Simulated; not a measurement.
# Preparing SiO2 (P3_121) as a host crystal, part 2 of 2

Aim: the runs on the perfect crystal SiO2 (P3_121) that a defect calculation needs first.

Plane-wave PAW DFT, PBE; relaxation of the defect-free supercell from its symmetric sites (the session's first sound run).

So far: Starting point; Defect free supercell relaxed from its symmetric sites.

## 3. Defect free supercell relaxed from displaced atoms

This step: plane-wave PAW DFT, PBE; relaxation of the defect-free supercell from random displacements, a test of the host's stability.

Contents of pristine.rattled/input.yaml:

```yaml
crystal:
  lattice:
    - [-2.5105137133, 4.3483373046, 5.5094760391]
    - [5.0210274266, 0.0, 5.5094760391]
    - [5.0210274266, 8.6966746091, 0.0]
  atoms:
    - { symbol: Si, position: [0.4283729999, 0.9049603335, 0.2858135] }
    - { symbol: Si, position: [0.9283729999, 0.4049603335, 0.0358135] }
    - { symbol: Si, position: [0.0716270001, 0.5950396665, 0.2024801668] }
    - { symbol: Si, position: [0.5716270001, 0.0950396665, 0.4524801668] }
    - { symbol: Si, position: [0.0, 0.0, 0.2617063332] }
    - { symbol: Si, position: [0.5, 0.5, 0.0117063332] }
    - { symbol: O, position: [0.0232268755, 0.1820891835, 0.1162042662] }
    - { symbol: O, position: [0.5232268755, 0.6820891835, 0.3662042662] }
    - { symbol: O, position: [0.4765735541, 0.0620758383, 0.3411443769] }
    - { symbol: O, position: [0.9765735541, 0.5620758383, 0.0911443769] }
    - { symbol: O, position: [0.3081736589, 0.5638090668, 0.1386643126] }
    - { symbol: O, position: [0.8081736589, 0.0638090668, 0.3886643126] }
    - { symbol: O, position: [0.4767731245, 0.3179108165, 0.4688622957] }
    - { symbol: O, position: [0.9767731245, 0.8179108165, 0.2188622957] }
    - { symbol: O, position: [0.0234264459, 0.4379241617, 0.3604690731] }
    - { symbol: O, position: [0.5234264459, 0.9379241617, 0.1104690731] }
    - { symbol: O, position: [0.1918263411, 0.9361909332, 0.3246556754] }
    - { symbol: O, position: [0.6918263411, 0.4361909332, 0.0746556754] }
    - { symbol: Si, position: [0.4283729999, 0.9049603335, 0.7858135] }
    - { symbol: Si, position: [0.9283729999, 0.4049603335, 0.5358135] }
    - { symbol: Si, position: [0.0716270001, 0.5950396665, 0.7024801668] }
    - { symbol: Si, position: [0.5716270001, 0.0950396665, 0.9524801668] }
    - { symbol: Si, position: [0.0, 0.0, 0.7617063332] }
    - { symbol: Si, position: [0.5, 0.5, 0.5117063332] }
    - { symbol: O, position: [0.0232268755, 0.1820891835, 0.6162042662] }
    - { symbol: O, position: [0.5232268755, 0.6820891835, 0.8662042662] }
    - { symbol: O, position: [0.4765735541, 0.0620758383, 0.8411443769] }
    - { symbol: O, position: [0.9765735541, 0.5620758383, 0.5911443769] }
    - { symbol: O, position: [0.3081736589, 0.5638090668, 0.6386643126] }
    - { symbol: O, position: [0.8081736589, 0.0638090668, 0.8886643126] }
    - { symbol: O, position: [0.4767731245, 0.3179108165, 0.9688622957] }
    - { symbol: O, position: [0.9767731245, 0.8179108165, 0.7188622957] }
    - { symbol: O, position: [0.0234264459, 0.4379241617, 0.8604690731] }
    - { symbol: O, position: [0.5234264459, 0.9379241617, 0.6104690731] }
    - { symbol: O, position: [0.1918263411, 0.9361909332, 0.8246556755] }
    - { symbol: O, position: [0.6918263411, 0.4361909332, 0.5746556754] }
basis:
  ecutwfc: 420
  xc_grid: 2
hamiltonian:
  xc: pbe
kpoints:
  mp_grid: { grid: [1, 1, 1] }
scf:
  occupations: { method: fermi_dirac, width: 0.01 }
  max_iter: 80
output:
  forces: true
relax:
  f_tol: 0.01
  max_steps: 120
  random_displacement: { amplitude: 0.08, seed: 57 }
checkpoint:
  write: "../pristine.rattled.run"
  compress: false
  write_wavefunctions: false
  write_every: 100000
```

Started as:

```console
$ dft run input.yaml --threads 4 --pin off --max-ram 7536MiB --backend cpu --events-out ev --progress --plain --runs-dir out
```

Numbers of over 12 decimals in the logs are rounded to 6 here.

The program printed:

```text
[...]
Crystal: 36 atoms, lattice volume = 481.156 Å³
Basis set: ecut = 420 eV, 9407 PW (Γ), exchange–correlation on 100×100×144 points (8 copies of the dense FFT grid, shifted against one another)
Bands: 132, of which v1, the nominal top of the filled ones, is band 96 counted from 1 (95 counted from 0)
Symmetry: 1 space group operations
k-points: 1
[...]
SCF iter   1: F=—  HF=-21284.947200 eV  |F-HF|=—  |Δ(HF+E_count)|=         —  Δρ=1.84e-3  dr2=8.43e-3  ethr=1.77e-3  ⟨swp⟩=7.0  Hψ=658  notcnv=0  defer=17
[...]
SCF iter   6: F=-21284.952460 eV  HF=-21284.952460 eV  |F-HF|=2.99e-7  |Δ(HF+E_count)|=   5.19e-7  Δρ=9.52e-6  dr2=3.72e-7  ethr=1.30e-9  ⟨swp⟩=4.0  Hψ=400  notcnv=0
SCF 1 converged in 6 iterations: F = -21284.952460 eV  dr2 = 3.72e-7
[...]
relax step   1: F+E_penalty+E_count = -21284.95246017 eV  Δ(F+E_penalty+E_count) = +0.000e0 eV  max|allowed force component| = 5.780e0 eV/Å  Δτ_max = 0.0000 Å  (6 SCF iters, dr2 threshold 2.50e-6 eV, accepted)
[...]
relax step   2: F+E_penalty+E_count = -21287.13936696 eV  Δ(F+E_penalty+E_count) = -2.187e0 eV  max|allowed force component| = 3.751e0 eV/Å  Δτ_max = 0.0662 Å  (6 SCF iters, dr2 threshold 1.00e-4 eV, accepted)
relax step   3: F+E_penalty+E_count = -21288.70015327 eV  Δ(F+E_penalty+E_count) = -1.561e0 eV  max|allowed force component| = 1.085e-1 eV/Å  Δτ_max = 0.0815 Å  (6 SCF iters, dr2 threshold 1.00e-4 eV, accepted)
relax step   4: F+E_penalty+E_count = -21288.56809828 eV  Δ(F+E_penalty+E_count) = +1.321e-1 eV  max|allowed force component| = 4.840e-1 eV/Å  Δτ_max = 0.1271 Å  (8 SCF iters, dr2 threshold 7.36e-7 eV, rejected (line search))
relax step   5: F+E_penalty+E_count = -21288.70724856 eV  Δ(F+E_penalty+E_count) = -7.095e-3 eV  max|allowed force component| = 5.595e-2 eV/Å  Δτ_max = 0.0267 Å  (8 SCF iters, accepted)
relax step   6: F+E_penalty+E_count = -21288.70732158 eV  Δ(F+E_penalty+E_count) = -7.301e-5 eV  max|allowed force component| = 5.267e-2 eV/Å  Δτ_max = 0.0575 Å  (7 SCF iters, dr2 threshold 1.96e-7 eV, accepted)
relax step   7: F+E_penalty+E_count = -21288.70826884 eV  Δ(F+E_penalty+E_count) = -9.473e-4 eV  max|allowed force component| = 4.343e-2 eV/Å  Δτ_max = 0.0463 Å  (7 SCF iters, dr2 threshold 7.37e-7 eV, accepted)
relax step   8: F+E_penalty+E_count = -21288.70996323 eV  Δ(F+E_penalty+E_count) = -1.694e-3 eV  max|allowed force component| = 1.564e-2 eV/Å  Δτ_max = 0.0220 Å  (6 SCF iters, dr2 threshold 1.28e-6 eV, accepted)
relax step   9: F+E_penalty+E_count = -21288.71019826 eV  Δ(F+E_penalty+E_count) = -2.350e-4 eV  max|allowed force component| = 2.123e-2 eV/Å  Δτ_max = 0.0049 Å  (6 SCF iters, accepted)
relax step  10: F+E_penalty+E_count = -21288.71016518 eV  Δ(F+E_penalty+E_count) = +3.308e-5 eV  max|allowed force component| = 2.762e-2 eV/Å  Δτ_max = 0.0014 Å  (5 SCF iters, rejected (line search))
SCF iter   1: F=—  HF=-21288.709332 eV  |F-HF|=—  |Δ(HF+E_count)|=         —  Δρ=1.34e-4  dr2=8.99e-5  ethr=5.62e-7  ⟨swp⟩=2.0  Hψ=230  notcnv=0  defer=32
[...]
SCF iter   5: F=-21288.710275 eV  HF=-21288.710275 eV  |F-HF|=1.02e-10  |Δ(HF+E_count)|=   1.19e-9  Δρ=1.48e-6  dr2=1.23e-8  ethr=5.21e-11  ⟨swp⟩=4.0  Hψ=400  notcnv=0
SCF 11 converged in 5 iterations: F = -21288.710275 eV  dr2 = 1.23e-8
relax step  11: F+E_penalty+E_count = -21288.71027507 eV  Δ(F+E_penalty+E_count) = -7.681e-5 eV  max|allowed force component| = 5.100e-3 eV/Å  Δτ_max = 0.0006 Å  (5 SCF iters, accepted)
SCF converged after 5 iterations
Free energy (F): -21288.710275 eV
[...]
Internal energy: -21288.710275 eV  (E = F + TS)
E sigma→0 (E₀):  -21288.710275 eV
Fermi energy:    4.766505 eV
[...]
--- Forces (eV/Å), atoms counted from 1 ---
  atom   1  Si     0.00238104     0.00107590    -0.00045476
  atom   2  Si     0.00050187     0.00040844    -0.00055013
  atom   3  Si     0.00141246     0.00192692    -0.00022122
  atom   4  Si     0.00143957    -0.00080215    -0.00090514
  atom   5  Si     0.00123375     0.00066718     0.00165641
  atom   6  Si     0.00173460    -0.00076923     0.00037497
  atom   7  O     -0.00170036     0.00433940    -0.00239282
  atom   8  O     -0.00095470     0.00146443     0.00022762
  atom   9  O     -0.00128406    -0.00125846    -0.00036182
  atom  10  O     -0.00004518     0.00107589     0.00260987
  atom  11  O     -0.00098450    -0.00105220     0.00091218
  atom  12  O     -0.00313478    -0.00095897     0.00292386
  atom  13  O     -0.00000873    -0.00001368    -0.00139650
  atom  14  O     -0.00079167     0.00076882    -0.00083431
  atom  15  O     -0.00029216    -0.00210277     0.00034736
  atom  16  O     -0.00080025    -0.00195693     0.00037696
  atom  17  O      0.00097190    -0.00053303    -0.00187123
  atom  18  O      0.00260428    -0.00188350    -0.00357604
  atom  19  Si     0.00184412     0.00027723     0.00056959
  atom  20  Si     0.00159564    -0.00162452     0.00152557
  atom  21  Si    -0.00100225     0.00060520     0.00162119
  atom  22  Si    -0.00068204    -0.00007779    -0.00137586
  atom  23  Si     0.00054321    -0.00207698     0.00222841
  atom  24  Si     0.00072306    -0.00038220     0.00096089
  atom  25  O     -0.00087389     0.00509996    -0.00238396
  atom  26  O      0.00002015     0.00316625    -0.00114642
  atom  27  O     -0.00153223    -0.00143110    -0.00026208
  atom  28  O     -0.00052805     0.00030689     0.00151541
  atom  29  O      0.00139723    -0.00225406    -0.00020488
  atom  30  O     -0.00292828    -0.00014345     0.00220612
  atom  31  O      0.00150637    -0.00073514     0.00084405
  atom  32  O     -0.00061056     0.00019106    -0.00156716
  atom  33  O     -0.00213401    -0.00284650     0.00136165
  atom  34  O     -0.00030085     0.00003938    -0.00041943
  atom  35  O      0.00044676    -0.00002643    -0.00150567
  atom  36  O      0.00015456     0.00151748    -0.00081377
  max |Σ_I F_I| component: 7.80e-5 eV/Å
--- Relaxed structure (11 steps of the walk, 9 accepted, 0 SCFs on fresh bases) ---
  F+E_penalty+E_count = -21288.71027507 eV   max|allowed force component| = 5.100e-3 eV/Å
  atoms:
    - { symbol: Si, position: [0.428884, 0.905629, 0.285430] }
    - { symbol: Si, position: [0.928760, 0.405703, 0.035462] }
    - { symbol: Si, position: [0.071826, 0.595995, 0.202593] }
    - { symbol: Si, position: [0.571912, 0.095920, 0.452607] }
    - { symbol: Si, position: [-0.000551, 0.001105, 0.261420] }
    - { symbol: Si, position: [0.499417, 0.501028, 0.011414] }
    - { symbol: O, position: [0.022234, 0.182089, 0.115233] }
    - { symbol: O, position: [0.522225, 0.682001, 0.365276] }
    - { symbol: O, position: [0.476391, 0.062425, 0.341679] }
    - { symbol: O, position: [0.976165, 0.562520, 0.091739] }
    - { symbol: O, position: [0.308148, 0.567905, 0.137914] }
    - { symbol: O, position: [0.808237, 0.067833, 0.388018] }
    - { symbol: O, position: [0.474914, 0.317386, 0.471494] }
    - { symbol: O, position: [0.974876, 0.817472, 0.221482] }
    - { symbol: O, position: [0.026211, 0.438000, 0.360443] }
    - { symbol: O, position: [0.526337, 0.937823, 0.110458] }
    - { symbol: O, position: [0.192804, 0.936664, 0.322378] }
    - { symbol: O, position: [0.692703, 0.436629, 0.072445] }
    - { symbol: Si, position: [0.428860, 0.905591, 0.785429] }
    - { symbol: Si, position: [0.928829, 0.405641, 0.535438] }
    - { symbol: Si, position: [0.071844, 0.595925, 0.702635] }
    - { symbol: Si, position: [0.571913, 0.095871, 0.952636] }
    - { symbol: Si, position: [-0.000536, 0.001082, 0.761416] }
    - { symbol: Si, position: [0.499426, 0.501024, 0.511456] }
    - { symbol: O, position: [0.022309, 0.182004, 0.615176] }
    - { symbol: O, position: [0.522275, 0.681908, 0.865150] }
    - { symbol: O, position: [0.476370, 0.062315, 0.841748] }
    - { symbol: O, position: [0.976257, 0.562427, 0.591746] }
    - { symbol: O, position: [0.308197, 0.567729, 0.638039] }
    - { symbol: O, position: [0.808216, 0.067911, 0.887949] }
    - { symbol: O, position: [0.474857, 0.317296, 0.971589] }
    - { symbol: O, position: [0.974933, 0.817416, 0.721496] }
    - { symbol: O, position: [0.026130, 0.437978, 0.860485] }
    - { symbol: O, position: [0.526203, 0.937926, 0.610435] }
    - { symbol: O, position: [0.192770, 0.936643, 0.822430] }
    - { symbol: O, position: [0.692756, 0.436580, 0.572435] }
```

The job ended after 10 s (4 threads of Intel Xeon Platinum 8488C (Sapphire Rapids), shared host; peak memory 0.67 GiB).

Step by step:

| step | energy less that of the first step (eV) | largest force component (eV/Å) |
| --- | --- | --- |
| 1 | 0.0000 | 5.7796 |
| 2 | -2.1869 | 3.7505 |
| 3 | -3.7477 | 0.1085 |
| 4 | -3.6156 | 0.4840 |
| 5 | -3.7548 | 0.0560 |
| 6 | -3.7549 | 0.0527 |
| 7 | -3.7558 | 0.0434 |
| 8 | -3.7575 | 0.0156 |
| 9 | -3.7577 | 0.0212 |
| 10 | -3.7577 | 0.0276 |
| 11 | -3.7578 | 0.0051 |

Relaxation steps 4, 10 were tried and not accepted.

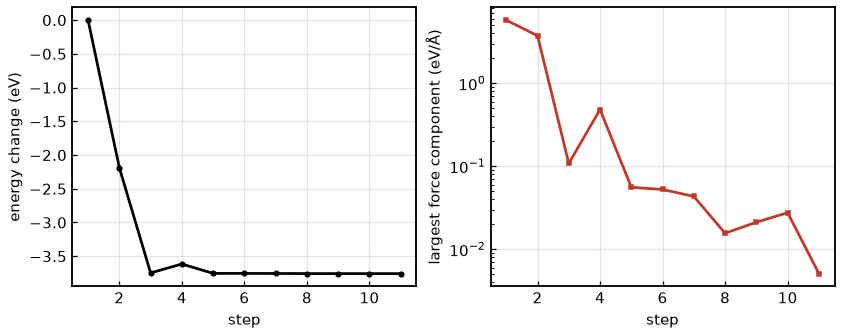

Energy and largest force along the relaxation.

The atoms that moved most (Å, from the sites as typed, ahead of the random displacement, the mean shift of all atoms taken out):

| atom | dx | dy | dz | length |
| --- | --- | --- | --- | --- |
| O31 | 0.012 | 0.016 | -0.019 | 0.028 |
| O13 | 0.012 | 0.016 | -0.018 | 0.027 |
| O32 | 0.012 | 0.016 | -0.018 | 0.027 |
| O14 | 0.013 | 0.015 | -0.018 | 0.027 |
| O30 | 0.014 | -0.005 | 0.018 | 0.024 |
| O11 | 0.014 | -0.006 | 0.018 | 0.023 |
| O12 | 0.014 | -0.005 | 0.018 | 0.023 |
| O29 | 0.014 | -0.005 | 0.017 | 0.022 |

Final coordinates:

```xyz
36
Lattice="-2.5105 4.3483 5.5095 5.0210 0.0000 5.5095 5.0210 8.6967 0.0000" Properties=species:S:1:pos:R:3 pbc="T T T"
Si    4.9036    4.3472    7.3525
Si   -0.1166    4.3470    7.3522
Si    3.8294    2.0742    3.6793
Si    1.3184    6.4230    3.6794
Si    1.3195    2.2711    0.0030
Si    1.3192    2.2709    5.5119
O     1.4370    1.0988    1.1257
O     3.9474    5.4475    6.6347
O     0.8330    5.0430    2.9686
O     0.8344    5.0425    8.4773
O     2.7703    2.5393    4.8266
O     0.2598    6.8890    4.8267
O     2.7687    6.1655    4.3652
O     2.7692    6.1652    9.8749
O     3.9432    3.2486    2.5576
O     3.9421    3.2493    8.0668
O     5.8376    3.6420    6.2228
O     0.8170    3.6421    6.2220
Si    7.4140    8.6954    7.3521
Si    2.3933    8.6954    7.3522
Si    6.3397    6.4230    3.6791
Si    3.8288   10.7716    3.6791
Si    3.8299    6.6195    0.0030
Si    3.8299    6.6196    5.5120
O     3.9467    5.4470    1.1257
O     6.4566    9.7950    6.6344
O     3.3434    9.3918    2.9679
O     3.3442    9.3913    8.4773
O     5.2805    6.8890    4.8259
O     2.7704   11.2366    4.8270
O     5.2794   10.5144    4.3643
O     5.2793   10.5140    9.8749
O     6.4540    7.5970    2.5570
O     6.4533    7.5969    8.0666
O     8.3484    7.9906    6.2225
O     3.3271    7.9906    6.2221
```

The relaxation ends 104 meV an atom lower than the displaced start, with a largest force component of 0.0051 eV/Å.

## 4. Outcome

```yaml
supercell_relaxed_in_its_symmetry_less_the_displaced_and_relaxed_one: 0.000 eV
```

In words: First to last step the energy falls by 0.008 eV; the largest move, 0.027 Å, is that of O14 and 3 other atoms alike. The energy fell by 3.758 eV from the randomly displaced start; against the sites as typed, O31 ends farthest off, by 0.03 Å, once the mean shift is taken out. The displaced cell ends within 0.01 eV of the symmetric one relaxed in its symmetry, so no lower structure shows in this supercell. All at zero temperature.

[Logs are printed without paths, hosts, clocks, repeated set-up lines and the standing remarks that a program may print on its own settings, such as how far it seeks lower states.]

[Hosts, paths, dates, database ids (printed as entryN), source tags and the programs' standing remarks are cut or masked in the printed files.]

[Runs of the host that timed out are not shown.]

[For some hosts the program warned that the k-mesh of the response run may be too coarse for force constants and the static dielectric constant; such warnings are not always shown.]
